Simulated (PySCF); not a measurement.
**CH5B2FOS: NMR shifts at several levels of theory**

Aim: compute the NMR shifts of CH5B2FOS (`BOBSCF`) at several levels, and see how far they spread and what each costs.

The runs use PySCF 2.14.0, with density-fitted response routines of our own; the level of theory stands in each step. All values are computed, except where a source is named. Atoms are numbered from 0 throughout.

## Step 1: The molecule as given

11 atoms, charge 0, multiplicity 1; geometry from: GFN2-xTB. The atoms were then displaced at random by about 0.01 Å, so the start is not that level's minimum.

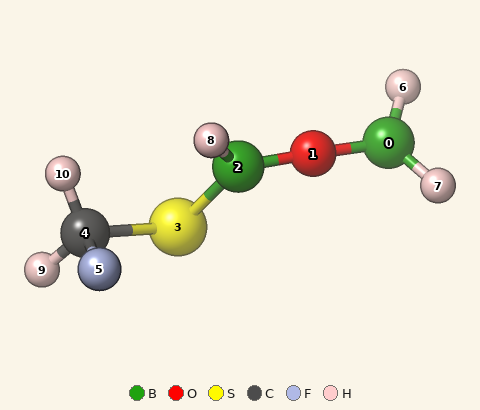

The starting geometry (boron green, oxygen red, sulfur yellow, carbon dark grey, fluorine light blue, hydrogen pink), atoms numbered; sticks join atoms by distance.

## Step 2: Optimising the geometry at PBE0-D3(BJ)/def2-SVP

Job settings and geometry (Å):

```
{"job": {"xc": "PBE0", "basis": "def2-SVP", "d3": "d3bj", "grid": 1, "shake": 0.01, "kind": "geom"}, "charge": 0, "multiplicity": 1}
B      2.881820     0.019280     0.585920
O      1.574040     0.225200     0.443120
B      0.281040     0.360250     0.289650
S     -0.687350    -1.086960    -0.142740
C     -2.390750    -0.357740    -0.054400
F     -2.670490     0.104600     1.207310
H      3.569200     0.157290    -0.359980
H      3.309930    -0.208860     1.640970
H     -0.243370     1.401100     0.451040
H     -3.111510    -1.135550    -0.279050
H     -2.474460     0.495550    -0.717660
```

Launch:

```console
$ OMP_NUM_THREADS=1 python probes_run.py task.json out
```

This one command runs all jobs of the session in turn.

The program printed:

```text
step   0  E = -663.39464908  max force = 0.023794
step   1  E = -663.39891257  max force = 0.005870
step   2  E = -663.39938568  max force = 0.002513
step   3  E = -663.39947917  max force = 0.002029
step   4  E = -663.39961548  max force = 0.001051
step   5  E = -663.39965407  max force = 0.000477
step   6  E = -663.39969126  max force = 0.000580
step   7  E = -663.39969987  max force = 0.000648
step   8  E = -663.39970391  max force = 0.000197
optimisation converged
```

It took 41 s on 1 thread of Arm Neoverse V1, shared host; peak memory 0.45 GiB.

Step by step:

| step | energy from step 0 (eV) | largest force component (eV/Å) |
| --- | --- | --- |
| 0 | 0.0000 | 1.2235 |
| 1 | -0.1160 | 0.3018 |
| 2 | -0.1289 | 0.1292 |
| 3 | -0.1314 | 0.1043 |
| 4 | -0.1351 | 0.0540 |
| 5 | -0.1362 | 0.0245 |
| 6 | -0.1372 | 0.0298 |
| 7 | -0.1374 | 0.0333 |
| 8 | -0.1375 | 0.0101 |

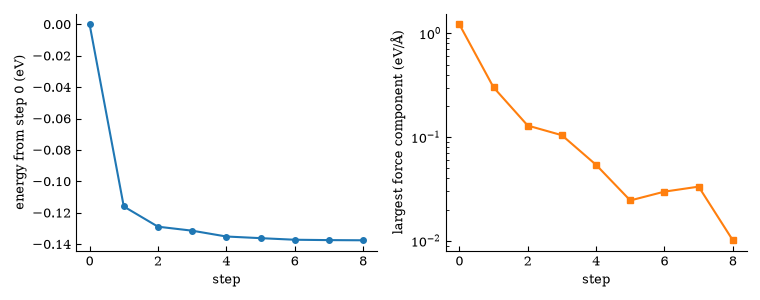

Energy and force, step by step.

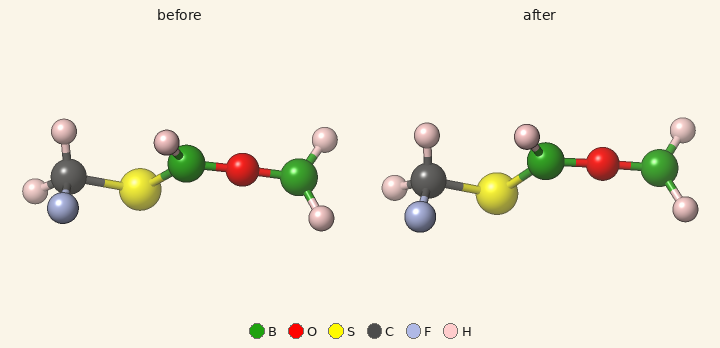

The geometry before (left) and after (right).

Close pairs (by a distance rule), those that changed most:

| bond | before (Å) | after (Å) | change (Å) |
| --- | --- | --- | --- |
| B0–H7 | 1.161 | 1.210 | +0.049 |
| S3–C4 | 1.855 | 1.815 | -0.041 |
| B0–H6 | 1.177 | 1.210 | +0.033 |
| B2–H8 | 1.177 | 1.208 | +0.031 |
| O1–B2 | 1.309 | 1.335 | +0.026 |
| C4–H9 | 1.084 | 1.101 | +0.017 |
| C4–H10 | 1.084 | 1.101 | +0.017 |
| C4–F5 | 1.373 | 1.358 | -0.015 |

The next job starts from the end point, and lists it.

| at the end point | value |
| --- | --- |
| point group (found at 0.08 Å tolerance) | C1 |
| rotational constants (GHz, main isotopes) | 8.556, 1.236, 1.144 |
| dipole moment (D) | 1.51 |

## Step 3: NMR shieldings: HF/pcSseg-2

Job settings and geometry (Å):

```
{"job": {"kind": "nmr", "xc": "HF", "basis": "pcSseg-2", "pop": false}, "charge": 0, "multiplicity": 1}
B      2.916890     0.020510     0.384196
O      1.595283     0.202902     0.321952
B      0.269074     0.353061     0.276593
S     -0.774672    -1.102293     0.028331
C     -2.412518    -0.329876     0.143782
F     -2.746028    -0.024521     1.423824
H      3.557069     0.073683    -0.641319
H      3.423146    -0.189727     1.462824
H     -0.229608     1.447578     0.383506
H     -3.128296    -1.063579    -0.258703
H     -2.432209     0.586868    -0.464845
```

Method: GIAO HF/pcSseg-2 NMR shielding, non-relativistic, gas phase.

The program printed:

```text
final grid: 95048 points
cycle   1  E = -662.0437943545  dE =  8.949e-01  |g| = 7.552e-01  |ddm| = 2.280e+00
cycle   2  E = -662.1478524956  dE = -1.041e-01  |g| = 4.640e-01  |ddm| = 6.415e-01
cycle   3  E = -662.1849529503  dE = -3.710e-02  |g| = 7.104e-02  |ddm| = 2.600e-01
cycle   4  E = -662.1869264586  dE = -1.974e-03  |g| = 2.052e-02  |ddm| = 1.569e-01
cycle   5  E = -662.1870943163  dE = -1.679e-04  |g| = 6.679e-03  |ddm| = 3.076e-02
cycle   6  E = -662.1871185429  dE = -2.423e-05  |g| = 2.195e-03  |ddm| = 1.222e-02
cycle   7  E = -662.1871222024  dE = -3.659e-06  |g| = 7.595e-04  |ddm| = 5.385e-03
cycle   8  E = -662.1871225116  dE = -3.093e-07  |g| = 2.592e-04  |ddm| = 1.364e-03
cycle   9  E = -662.1871225491  dE = -3.748e-08  |g| = 6.745e-05  |ddm| = 5.114e-04
cycle  10  E = -662.1871225524  dE = -3.243e-09  |g| = 2.275e-05  |ddm| = 1.724e-04
cycle  11  E = -662.1871225527  dE = -3.353e-10  |g| = 7.683e-06  |ddm| = 5.549e-05
converged SCF energy = -662.1871225527

GIAO shielding tensors (ppm)
atom      isotropic    diamagn.    paramagn.     s11        s22        s33       span
  0 B       71.073     191.776    -120.702     27.303     73.150    112.768     85.465
  1 O       89.434     422.067    -332.633    -37.572    124.476    181.399    218.971
  2 B       69.076     195.332    -126.255     27.723     77.276    102.231     74.508
  3 S      485.289    1057.069    -571.780    327.492    552.096    576.280    248.787
  4 C      114.006     233.828    -119.821     75.156    103.516    163.347     88.191
  5 F      412.611     465.258     -52.647    368.597    383.949    485.288    116.691
  6 H       26.686      29.336      -2.650     25.549     26.401     28.109      2.561
  7 H       26.674      28.491      -1.817     25.517     26.412     28.095      2.578
  8 H       25.990      29.550      -3.560     23.633     24.405     29.931      6.298
  9 H       26.717      27.423      -0.705     21.360     27.060     31.732     10.372
 10 H       26.397      29.047      -2.650     20.967     27.208     31.015     10.048
```

Run time: 29 s. Hardware: 1 thread of Arm Neoverse V1, shared host; peak memory 1.1 GiB.

The references, computed at this level on geometries of the same kind, shield at (ppm): ¹H TMS 31.68, ¹³C TMS 191.5, ¹⁹F CFCl3 245.3, ¹⁷O H2O 326.3, ¹¹B BF3·OEt2 114.5, ³³S CS2 522. Their shielding less the atom's gives the shift. The references are single molecules in the gas phase, so shifts against H2O, NH3, PH3, H3PO4 or CFCl3 are not on the usual liquid scales and can be off by tens of ppm. Atoms listed in one row are averaged.

| atoms | environment | σ (ppm) | δ (ppm) |
| --- | --- | --- | --- |
| C4 | sp3 CH2 bonded to F and S | 114.0 | 77.5 |
| H8 | hydrogen on a boron bonded to O, S | 25.99 | 5.69 |
| H9, H10 | hydrogen on an sp3 CH2 bonded to F and S | 26.56 | 5.12 |
| H6, H7 | hydrogen on a boron bonded to O | 26.68 | 5.00 |
| B2 | boron bonded to O, S, H | 69.1 | 45.4 |
| B0 | boron bonded to O, 2 H | 71.1 | 43.4 |
| O1 | oxygen bonded to 2 B | 89.4 | 236.9 |
| S3 | sulfur bonded to C, B | 485 | 37 |
| F5 | fluorine on an sp3 carbon | 412.6 | -167.3 |

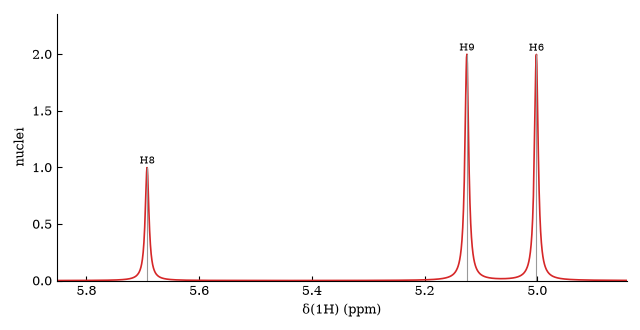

¹H lines at the computed shifts, without couplings. Lines are broadened to a width of 0.01 ppm (Lorentzian).

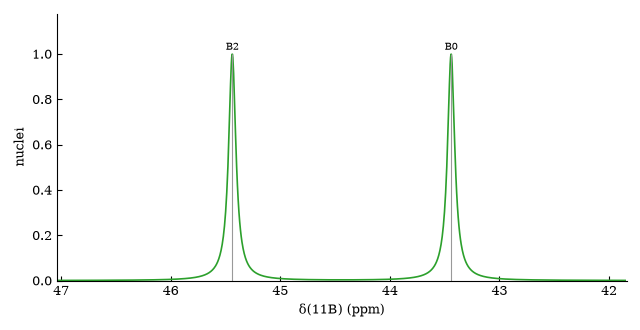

¹¹B lines at the computed shifts, without couplings. Lines are broadened to a width of 0.08 ppm (Lorentzian).

## Step 4: Nuclear shieldings: LDA/pcSseg-2

The job, as its differences from that of step 3:

```diff
@@ -1,2 +1,2 @@
-{"job": {"kind": "nmr", "xc": "HF", "basis": "pcSseg-2", "pop": false}, "charge": 0, "multiplicity": 1}
+{"job": {"kind": "nmr", "xc": "LDA", "basis": "pcSseg-2", "pop": false}, "charge": 0, "multiplicity": 1}
 B      2.916890     0.020510     0.384196
```

Level: GIAO LDA/pcSseg-2 NMR shielding, non-relativistic, gas phase.

The program printed:

```text
coarse grid: 10160 points
cycle   1  E = -660.6998465180  dE =  5.146e-01  |g| = 8.102e-01  |ddm| = 2.960e+00
cycle   2  E = -660.0220547598  dE =  6.778e-01  |g| = 2.013e+00  |ddm| = 1.348e+00
cycle   3  E = -660.7994636076  dE = -7.774e-01  |g| = 2.534e-01  |ddm| = 1.024e+00
cycle   4  E = -660.8108532502  dE = -1.139e-02  |g| = 1.374e-01  |ddm| = 2.424e-01
cycle   5  E = -660.8134911123  dE = -2.638e-03  |g| = 3.808e-02  |ddm| = 8.853e-02
cycle   6  E = -660.8137411026  dE = -2.500e-04  |g| = 1.297e-02  |ddm| = 4.023e-02
cycle   7  E = -660.8137739006  dE = -3.280e-05  |g| = 2.942e-03  |ddm| = 1.079e-02
cycle   8  E = -660.8137763663  dE = -2.466e-06  |g| = 9.795e-04  |ddm| = 3.878e-03
final grid: 95048 points
cycle   9  E = -660.8128445699  dE = -1.264e-04  |g| = 5.115e-03  |ddm| = 9.470e-02
cycle  10  E = -660.8128294616  dE =  1.511e-05  |g| = 1.032e-02  |ddm| = 8.792e-03
cycle  11  E = -660.8128491941  dE = -1.973e-05  |g| = 1.542e-03  |ddm| = 5.460e-03
cycle  12  E = -660.8128495533  dE = -3.592e-07  |g| = 7.094e-04  |ddm| = 1.223e-03
cycle  13  E = -660.8128496390  dE = -8.570e-08  |g| = 1.843e-04  |ddm| = 4.495e-04
cycle  14  E = -660.8128496461  dE = -7.129e-09  |g| = 3.047e-05  |ddm| = 1.957e-04
cycle  15  E = -660.8128496462  dE = -1.271e-10  |g| = 1.564e-05  |ddm| = 3.809e-05
converged SCF energy = -660.8128496462

GIAO shielding tensors (ppm)
atom      isotropic    diamagn.    paramagn.     s11        s22        s33       span
  0 B       42.083     195.046    -152.963    -16.019     43.602     98.666    114.685
  1 O      -19.035     404.204    -423.239   -177.464     15.795    104.564    282.028
  2 B       45.904     199.920    -154.016     -3.200     54.419     86.493     89.693
  3 S      363.347    1058.014    -694.667    227.749    372.381    489.912    262.164
  4 C       84.426     238.031    -153.606     32.226     75.455    145.596    113.370
  5 F      365.394     464.703     -99.308    310.169    316.891    469.123    158.954
  6 H       24.963      29.143      -4.180     24.386     24.767     25.735      1.349
  7 H       24.962      28.685      -3.723     24.345     24.733     25.808      1.463
  8 H       24.274      29.793      -5.519     21.495     22.919     28.407      6.912
  9 H       25.017      27.643      -2.626     19.776     26.080     29.195      9.419
 10 H       24.695      28.633      -3.938     19.128     26.212     28.746      9.618
```

Wall time 40 s (1 thread of Arm Neoverse V1, shared host); peak memory 1 GiB.

In short: δ C4 95.9, B0 48.9, B2 45.1, O1 353.4, H8 6.50, H9 5.91 ppm (means over like atoms).

## Step 5: NMR shieldings: PBE/pcSseg-2

The job, as its differences from that of step 4:

```diff
@@ -1,2 +1,2 @@
-{"job": {"kind": "nmr", "xc": "LDA", "basis": "pcSseg-2", "pop": false}, "charge": 0, "multiplicity": 1}
+{"job": {"kind": "nmr", "xc": "PBE", "basis": "pcSseg-2", "pop": false}, "charge": 0, "multiplicity": 1}
 B      2.916890     0.020510     0.384196
```

With the program's defaults for keys left out, this is: GIAO PBE/pcSseg-2 NMR shielding, non-relativistic, gas phase.

The program printed:

```text
coarse grid: 10160 points
cycle   1  E = -663.6755205164  dE =  5.260e-01  |g| = 8.147e-01  |ddm| = 2.328e+00
cycle   2  E = -663.0204637452  dE =  6.551e-01  |g| = 1.985e+00  |ddm| = 1.347e+00
cycle   3  E = -663.7763309021  dE = -7.559e-01  |g| = 2.453e-01  |ddm| = 1.031e+00
cycle   4  E = -663.7868202431  dE = -1.049e-02  |g| = 1.347e-01  |ddm| = 2.196e-01
cycle   5  E = -663.7893790592  dE = -2.559e-03  |g| = 3.547e-02  |ddm| = 8.415e-02
cycle   6  E = -663.7896022999  dE = -2.232e-04  |g| = 1.149e-02  |ddm| = 3.597e-02
cycle   7  E = -663.7896293435  dE = -2.704e-05  |g| = 2.473e-03  |ddm| = 9.805e-03
cycle   8  E = -663.7896310976  dE = -1.754e-06  |g| = 8.608e-04  |ddm| = 3.242e-03
final grid: 95048 points
cycle   9  E = -663.8015771554  dE = -1.597e-04  |g| = 1.425e-02  |ddm| = 1.111e-01
cycle  10  E = -663.8014772180  dE =  9.994e-05  |g| = 2.603e-02  |ddm| = 2.751e-02
cycle  11  E = -663.8016191507  dE = -1.419e-04  |g| = 3.045e-03  |ddm| = 1.782e-02
cycle  12  E = -663.8016210002  dE = -1.849e-06  |g| = 1.180e-03  |ddm| = 3.191e-03
cycle  13  E = -663.8016213025  dE = -3.023e-07  |g| = 2.474e-04  |ddm| = 1.056e-03
cycle  14  E = -663.8016213166  dE = -1.408e-08  |g| = 6.842e-05  |ddm| = 2.954e-04
cycle  15  E = -663.8016213178  dE = -1.192e-09  |g| = 2.641e-05  |ddm| = 8.057e-05
cycle  16  E = -663.8016213179  dE = -1.451e-10  |g| = 8.365e-06  |ddm| = 2.259e-05
converged SCF energy = -663.8016213179

GIAO shielding tensors (ppm)
atom      isotropic    diamagn.    paramagn.     s11        s22        s33       span
  0 B       48.716     194.856    -146.140     -1.595     48.378     99.364    100.959
  1 O       -2.753     400.918    -403.671   -149.119     29.684    111.176    260.295
  2 B       50.183     200.110    -149.926      3.593     58.809     88.147     84.554
  3 S      393.003    1058.332    -665.330    261.257    413.902    503.849    242.592
  4 C       85.873     237.148    -151.276     34.813     77.904    144.902    110.089
  5 F      360.380     464.866    -104.486    306.044    318.074    457.021    150.977
  6 H       25.564      29.352      -3.788     25.018     25.332     26.342      1.324
  7 H       25.563      28.803      -3.240     24.989     25.307     26.393      1.404
  8 H       24.823      30.258      -5.435     22.192     23.420     28.858      6.666
  9 H       25.522      27.536      -2.014     20.266     26.580     29.721      9.455
 10 H       25.189      29.000      -3.812     19.628     26.689     29.249      9.621
```

Run time: 55 s. Hardware: 1 thread of Arm Neoverse V1, shared host; peak memory 0.92 GiB.

This run: δ C4 93.5, B0 44.0, B2 42.5, O1 330.6, H8 6.35, H9 5.82 ppm (means over like atoms).

## Step 6: NMR shieldings: BLYP/pcSseg-2

The job, as its differences from that of step 5:

```diff
@@ -1,2 +1,2 @@
-{"job": {"kind": "nmr", "xc": "PBE", "basis": "pcSseg-2", "pop": false}, "charge": 0, "multiplicity": 1}
+{"job": {"kind": "nmr", "xc": "BLYP", "basis": "pcSseg-2", "pop": false}, "charge": 0, "multiplicity": 1}
 B      2.916890     0.020510     0.384196
```

Method: GIAO BLYP/pcSseg-2 NMR shielding, non-relativistic, gas phase.

The program printed:

```text
coarse grid: 10160 points
cycle   1  E = -664.0789575093  dE =  5.286e-01  |g| = 8.983e-01  |ddm| = 2.275e+00
cycle   2  E = -663.2544380869  dE =  8.245e-01  |g| = 2.210e+00  |ddm| = 1.478e+00
cycle   3  E = -664.1967298567  dE = -9.423e-01  |g| = 2.797e-01  |ddm| = 1.151e+00
cycle   4  E = -664.2099624252  dE = -1.323e-02  |g| = 1.614e-01  |ddm| = 2.530e-01
cycle   5  E = -664.2137518586  dE = -3.789e-03  |g| = 4.051e-02  |ddm| = 1.047e-01
cycle   6  E = -664.2140356103  dE = -2.838e-04  |g| = 1.445e-02  |ddm| = 4.167e-02
cycle   7  E = -664.2140778317  dE = -4.222e-05  |g| = 3.101e-03  |ddm| = 1.222e-02
cycle   8  E = -664.2140805954  dE = -2.764e-06  |g| = 1.101e-03  |ddm| = 4.222e-03
final grid: 95048 points
cycle   9  E = -664.2252537187  dE = -1.481e-04  |g| = 7.224e-03  |ddm| = 8.638e-02
cycle  10  E = -664.2252319802  dE =  2.174e-05  |g| = 1.302e-02  |ddm| = 1.117e-02
cycle  11  E = -664.2252640630  dE = -3.208e-05  |g| = 1.352e-03  |ddm| = 7.209e-03
cycle  12  E = -664.2252643878  dE = -3.249e-07  |g| = 5.095e-04  |ddm| = 1.708e-03
cycle  13  E = -664.2252644257  dE = -3.791e-08  |g| = 2.431e-04  |ddm| = 4.335e-04
cycle  14  E = -664.2252644378  dE = -1.208e-08  |g| = 6.503e-05  |ddm| = 2.253e-04
cycle  15  E = -664.2252644384  dE = -6.103e-10  |g| = 3.263e-05  |ddm| = 6.077e-05
cycle  16  E = -664.2252644387  dE = -2.401e-10  |g| = 5.151e-06  |ddm| = 2.867e-05
converged SCF energy = -664.2252644387

GIAO shielding tensors (ppm)
atom      isotropic    diamagn.    paramagn.     s11        s22        s33       span
  0 B       47.949     192.399    -144.451     -0.917     47.440     97.323     98.240
  1 O       -1.532     398.819    -400.351   -146.631     29.157    112.880    259.511
  2 B       47.685     197.289    -149.605      0.316     57.206     85.531     85.215
  3 S      366.807    1058.223    -691.416    226.894    398.377    475.148    248.254
  4 C       80.448     235.149    -154.700     28.982     73.092    139.270    110.288
  5 F      357.155     465.963    -108.808    301.430    316.826    453.209    151.779
  6 H       25.889      29.452      -3.563     25.304     25.615     26.747      1.443
  7 H       25.887      29.014      -3.127     25.276     25.594     26.790      1.513
  8 H       25.125      30.530      -5.405     22.532     23.764     29.080      6.548
  9 H       25.745      27.969      -2.223     20.517     26.905     29.815      9.298
 10 H       25.391      29.142      -3.752     19.851     26.995     29.325      9.474
```

Run time: 58 s. Hardware: 1 thread of Arm Neoverse V1, shared host; peak memory 0.91 GiB.

This run: δ C4 94.6, B2 43.4, B0 43.2, O1 326.7, H8 6.25, H9 5.81 ppm (means over like atoms).

## Step 7: Shielding tensors: BP86/pcSseg-2

The job, as its differences from that of step 6:

```diff
@@ -1,2 +1,2 @@
-{"job": {"kind": "nmr", "xc": "BLYP", "basis": "pcSseg-2", "pop": false}, "charge": 0, "multiplicity": 1}
+{"job": {"kind": "nmr", "xc": "BP86", "basis": "pcSseg-2", "pop": false}, "charge": 0, "multiplicity": 1}
 B      2.916890     0.020510     0.384196
```

With the program's defaults for keys left out, this is: GIAO BP86/pcSseg-2 NMR shielding, non-relativistic, gas phase.

The program printed:

```text
coarse grid: 10160 points
cycle   1  E = -664.1912839681  dE =  5.296e-01  |g| = 8.331e-01  |ddm| = 2.288e+00
cycle   2  E = -663.5258343866  dE =  6.654e-01  |g| = 2.009e+00  |ddm| = 1.310e+00
cycle   3  E = -664.2953797768  dE = -7.695e-01  |g| = 2.479e-01  |ddm| = 1.013e+00
cycle   4  E = -664.3060980194  dE = -1.072e-02  |g| = 1.368e-01  |ddm| = 2.181e-01
cycle   5  E = -664.3087949967  dE = -2.697e-03  |g| = 3.470e-02  |ddm| = 8.509e-02
cycle   6  E = -664.3090038042  dE = -2.088e-04  |g| = 1.166e-02  |ddm| = 3.404e-02
cycle   7  E = -664.3090311048  dE = -2.730e-05  |g| = 2.660e-03  |ddm| = 9.829e-03
cycle   8  E = -664.3090330752  dE = -1.970e-06  |g| = 9.679e-04  |ddm| = 3.486e-03
final grid: 95048 points
cycle   9  E = -664.3210310567  dE = -1.542e-04  |g| = 7.277e-03  |ddm| = 9.749e-02
cycle  10  E = -664.3210082663  dE =  2.279e-05  |g| = 1.228e-02  |ddm| = 1.617e-02
cycle  11  E = -664.3210430649  dE = -3.480e-05  |g| = 1.622e-03  |ddm| = 1.012e-02
cycle  12  E = -664.3210435811  dE = -5.162e-07  |g| = 8.012e-04  |ddm| = 2.130e-03
cycle  13  E = -664.3210437045  dE = -1.234e-07  |g| = 2.505e-04  |ddm| = 6.251e-04
cycle  14  E = -664.3210437199  dE = -1.543e-08  |g| = 5.104e-05  |ddm| = 2.750e-04
cycle  15  E = -664.3210437203  dE = -4.462e-10  |g| = 2.395e-05  |ddm| = 4.702e-05
converged SCF energy = -664.3210437203

GIAO shielding tensors (ppm)
atom      isotropic    diamagn.    paramagn.     s11        s22        s33       span
  0 B       50.016     194.584    -144.568      0.763     49.692     99.594     98.831
  1 O        1.474     400.714    -399.240   -142.243     33.034    113.632    255.875
  2 B       50.973     199.518    -148.545      4.667     59.864     88.389     83.722
  3 S      390.877    1058.455    -667.578    259.233    413.437    499.960    240.727
  4 C       85.872     237.390    -151.519     34.847     78.077    144.690    109.842
  5 F      361.736     464.587    -102.851    308.404    319.139    457.666    149.262
  6 H       25.659      29.377      -3.719     25.102     25.424     26.449      1.347
  7 H       25.657      28.805      -3.148     25.074     25.402     26.495      1.421
  8 H       24.911      30.205      -5.294     22.320     23.486     28.928      6.609
  9 H       25.600      27.627      -2.028     20.360     26.658     29.782      9.422
 10 H       25.254      29.051      -3.796     19.718     26.749     29.296      9.577
```

Run time: 48 s. Hardware: 1 thread of Arm Neoverse V1, shared host; peak memory 0.91 GiB.

In short: δ C4 93.3, B0 43.3, B2 42.4, O1 324.6, H8 6.32, H9 5.81 ppm (means over like atoms).

## Step 8: Shielding tensors: OPBE/pcSseg-2

The job, as its differences from that of step 7:

```diff
@@ -1,2 +1,2 @@
-{"job": {"kind": "nmr", "xc": "BP86", "basis": "pcSseg-2", "pop": false}, "charge": 0, "multiplicity": 1}
+{"job": {"kind": "nmr", "xc": "OPBE", "basis": "pcSseg-2", "pop": false}, "charge": 0, "multiplicity": 1}
 B      2.916890     0.020510     0.384196
```

Level: GIAO OPBE/pcSseg-2 NMR shielding, non-relativistic, gas phase.

The program printed:

```text
coarse grid: 10160 points
cycle   1  E = -663.9843879841  dE =  5.186e-01  |g| = 7.745e-01  |ddm| = 2.336e+00
cycle   2  E = -663.4765411281  dE =  5.078e-01  |g| = 1.775e+00  |ddm| = 1.299e+00
cycle   3  E = -664.0801222452  dE = -6.036e-01  |g| = 2.132e-01  |ddm| = 9.599e-01
cycle   4  E = -664.0884387716  dE = -8.317e-03  |g| = 1.108e-01  |ddm| = 1.953e-01
cycle   5  E = -664.0902640009  dE = -1.825e-03  |g| = 2.937e-02  |ddm| = 7.032e-02
cycle   6  E = -664.0904269433  dE = -1.629e-04  |g| = 8.573e-03  |ddm| = 3.023e-02
cycle   7  E = -664.0904423510  dE = -1.541e-05  |g| = 1.942e-03  |ddm| = 7.436e-03
cycle   8  E = -664.0904433801  dE = -1.029e-06  |g| = 8.241e-04  |ddm| = 2.834e-03
final grid: 95048 points
cycle   9  E = -664.1053714545  dE = -2.936e-04  |g| = 2.999e-02  |ddm| = 1.497e-01
cycle  10  E = -664.1049210920  dE =  4.504e-04  |g| = 5.548e-02  |ddm| = 6.272e-02
cycle  11  E = -664.1055614962  dE = -6.404e-04  |g| = 5.412e-03  |ddm| = 3.953e-02
cycle  12  E = -664.1055678854  dE = -6.389e-06  |g| = 2.022e-03  |ddm| = 6.236e-03
cycle  13  E = -664.1055688081  dE = -9.226e-07  |g| = 5.717e-04  |ddm| = 2.105e-03
cycle  14  E = -664.1055688738  dE = -6.571e-08  |g| = 2.022e-04  |ddm| = 4.985e-04
cycle  15  E = -664.1055688807  dE = -6.873e-09  |g| = 5.059e-05  |ddm| = 1.572e-04
cycle  16  E = -664.1055688811  dE = -4.500e-10  |g| = 1.800e-05  |ddm| = 5.570e-05
converged SCF energy = -664.1055688811

GIAO shielding tensors (ppm)
atom      isotropic    diamagn.    paramagn.     s11        s22        s33       span
  0 B       56.076     197.433    -141.357      9.843     55.258    103.127     93.283
  1 O       19.855     407.068    -387.213   -114.776     51.701    122.640    237.416
  2 B       57.895     203.356    -145.461     14.915     65.516     93.256     78.340
  3 S      443.343    1059.492    -616.149    320.973    464.586    544.471    223.498
  4 C       93.957     239.171    -145.215     44.485     86.200    151.184    106.699
  5 F      366.337     464.525     -98.188    316.533    327.397    455.081    138.549
  6 H       25.623      29.474      -3.851     25.094     25.430     26.345      1.251
  7 H       25.622      28.710      -3.088     25.068     25.418     26.380      1.312
  8 H       24.895      30.438      -5.543     22.391     23.358     28.936      6.545
  9 H       25.571      26.671      -1.100     20.272     26.499     29.943      9.670
 10 H       25.255      29.001      -3.746     19.706     26.593     29.468      9.762
```

Run time: 50 s. Hardware: 1 thread of Arm Neoverse V1, shared host; peak memory 0.91 GiB.

In short: δ C4 90.5, B0 41.7, B2 39.8, O1 309.4, H8 6.30, H9 5.79 ppm (means over like atoms).

(Part 1 of 2 ends here.)
